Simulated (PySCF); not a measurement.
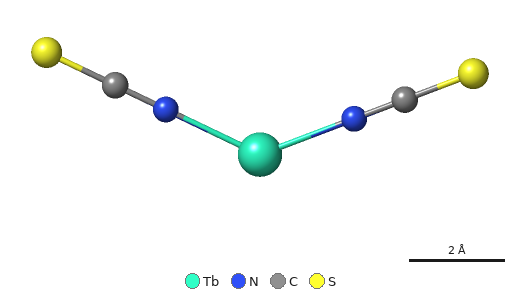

TbC2N2S2 (charge +2), before the relaxation. A ball-and-stick model, seen at a tilt.

The calculation used RKS PBE0, Tb lcecp-2-SVP with ECP53, N def2-SVP, C def2-SVP, S def2-SVP; non-relativistic Hamiltonian with scalar-relativistic core potentials; density fitting (PySCF 2.14.0).

The input:
```
mol = gto.M(atom='''
Tb     0.00000     0.00000    -0.68990
N      2.02030    -0.00000     0.21420
C      3.10650    -0.00000     0.70030
S      4.57610    -0.00000     1.35800
N     -2.02030     0.00000     0.21420
C     -3.10650     0.00000     0.70030
S     -4.57610     0.00000     1.35800''',
    basis={'Tb': 'lcecp-2-SVP', 'N': 'def2-SVP', 'C': 'def2-SVP', 'S': 'def2-SVP'},
    ecp={'Tb': 'lcecp-2-SVP'},
    charge=2, spin=0)
mf = dft.RKS(mol, xc='PBE0')
mf.grids.atom_grid = (50, 194)  # f atoms: at least (60, 302), unpruned
mf = mf.density_fit()  # Tb AutoAux, N def2-universal-JKFIT, C def2-universal-JKFIT, S def2-universal-JKFIT
mf.conv_tol = 1e-08; mf.max_cycle = 55
mf.kernel(dm0)
# quasi-Newton relaxation in Cartesian coordinates to a largest gradient under 0.00045 Eh/bohr, steps kept in the point group
```

Command:
```bash
OMP_NUM_THREADS=2 python run.py
```

Question: Where does the relaxation end?

Answer: The energy falls by 198.7 kJ/mol in 14 geometry steps. Largest force component: 6.5 eV/Å at the start, 0.0034 eV/Å at the end. The largest moves after the best rigid fit, 1.12 Å, are those of S4 and S7. By element the largest moves are S 1.12 Å, C 0.68 Å, Tb 0.58 Å, N 0.56 Å. Some distances before and after: Tb1–N2 2.213 → 1.948 Å, Tb1–C3 3.403 → 3.195 Å, C3–S4 1.610 → 1.526 Å, N2–C3 1.190 → 1.250 Å. Bond angles that change, for instance: N2–Tb1–N5 131.8° → 103.5°, Tb1–N5–C6 180.0° → 174.7°. The run took 70 s on 2 threads of Intel(R) Xeon(R) 6975P-C (Granite Rapids) (shared host), peak memory 0.95 GiB.

History of the run:

```csv
step,"E − E(0), kJ/mol","largest force component, eV/Å"
0,0.00,6.5159
1,-102.14,1.8707
2,-147.22,1.7362
3,-162.89,1.0746
4,-180.57,1.0312
5,-189.66,0.4079
6,-192.17,0.2018
7,-193.88,0.5753
8,-195.70,0.5224
9,-197.19,0.2933
10,-197.82,0.3546
11,-198.48,0.2392
12,-198.65,0.0688
13,-198.67,0.0124
14,-198.68,0.0034
```

The structure at the end:

```xyz
7

Tb    0.0000    0.0000   -1.2705
N     1.5300    0.0000   -0.0640
C     2.4360    0.0000    0.7969
S     3.5591    0.0000    1.8298
N    -1.5300    0.0000   -0.0640
C    -2.4361    0.0000    0.7969
S    -3.5591    0.0000    1.8298
```

After the run, drawn alike:

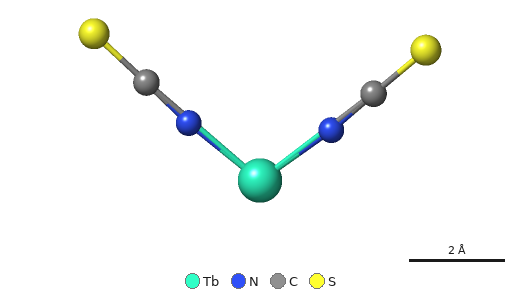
